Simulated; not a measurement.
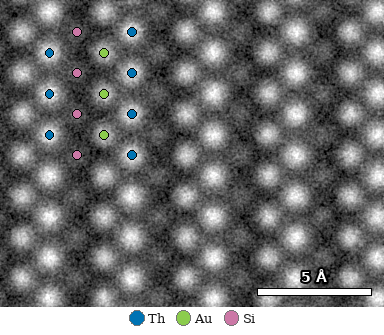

Integrated-DPC-like image of ThSiAu (P-6m2, No. 187) along [201]. Simulated as the projected potential of neutral atoms (B = 0.3 Å²) blurred by a 0.60 Å probe, the thin-sample limit of integrated differential phase contrast. The display is stretched by a gamma of 0.65; percentages refer to the linear signal. Shot noise was added. Model: the geometry relaxed at fixed volume with the program, DFT PBEsol, scalar-relativistic, plane waves, PAW.

Coloured dots in one corner mark the columns of the model.

Question: What can be read from this image?

Answer: The columns repeat on a centred rectangular net of 1.85 × 7.39 Å (plane group cm). The brightest columns hold 1 Th per repeat; in falling brightness follow 1 Au (about 80 %), 1 Si (about 20 %). Brightness is counted from the darkest point of the image. The shortest distance between visible columns is 1.54 Å in projection. Along the beam the structure repeats every 9.47 Å (by the cell; the image doesn't show it).

| column | atoms along the beam per repeat | peak brightness |
| --- | --- | --- |
| Th | 1 Th | 100 % |
| Au | 1 Au | 80 % |
| Si | 1 Si | 20 % |

The PBEsol fixed-volume relaxation behind this (3 atoms in its input) needed 12 s of wall time on 4 threads (processor not recorded). The command was `dft run input.yaml --threads 4 --pin off --max-ram 4096MiB --backend cpu --events-out ev --progress --plain --runs-dir out`. The program was a development build.
